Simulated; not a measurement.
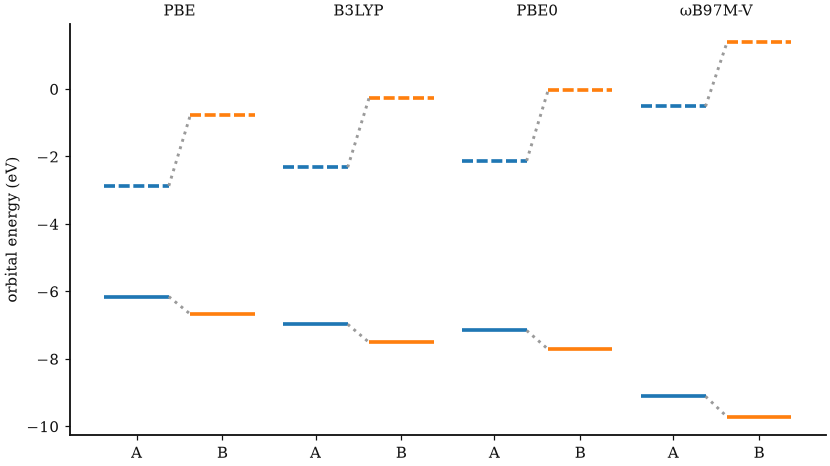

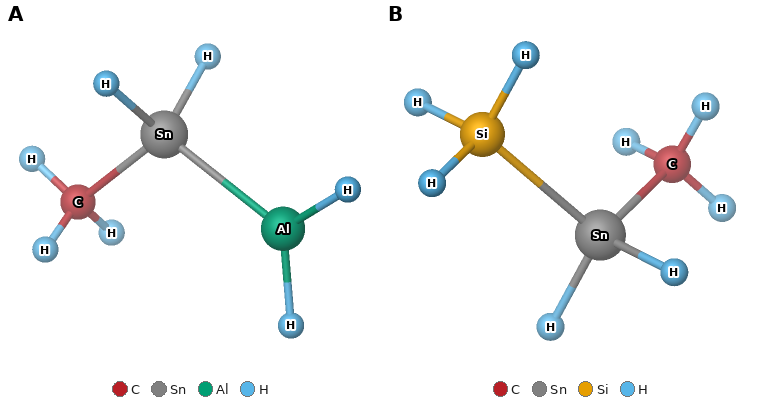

One change: A, CH₇AlSn (SMILES [CH3][SnH2][AlH2]), becomes B, CH₈SiSn (SMILES [CH3][SnH2][SiH3]). AlH₂ on Sn is replaced by SiH₃. HOMO (solid) and LUMO (dashed) computed in def2-TZVPP at PBE0-D4/def2-TZVP geometries, both minima by their frequencies, gas phase. Empty levels above zero depend strongly on the basis.

Question: What does the change do to HOMO and LUMO?

Answer: PBE: the HOMO falls by 0.52 eV, the LUMO rises by 2.09 eV, and the separation goes from 3.28 to 5.89 eV. B3LYP: the HOMO falls by 0.54 eV, the LUMO rises by 2.07 eV, and the separation goes from 4.65 to 7.26 eV. PBE0: the HOMO falls by 0.56 eV, the LUMO rises by 2.09 eV, and the separation goes from 5.03 to 7.67 eV. ωB97M-V: the HOMO falls by 0.60 eV, the LUMO rises by 1.90 eV, and the separation goes from 8.59 to 11.10 eV.

Question: Do the functionals agree on the effect?

Answer: They agree on the direction for both levels; the HOMO shift lies between −0.60 and −0.52 eV and the LUMO shift between 1.90 and 2.09 eV, while the separations themselves differ by up to 5.3 eV between functionals.

Known limits of this run: core potentials past krypton; spin-orbit coupling is left out, and with Sn it can shift these values.
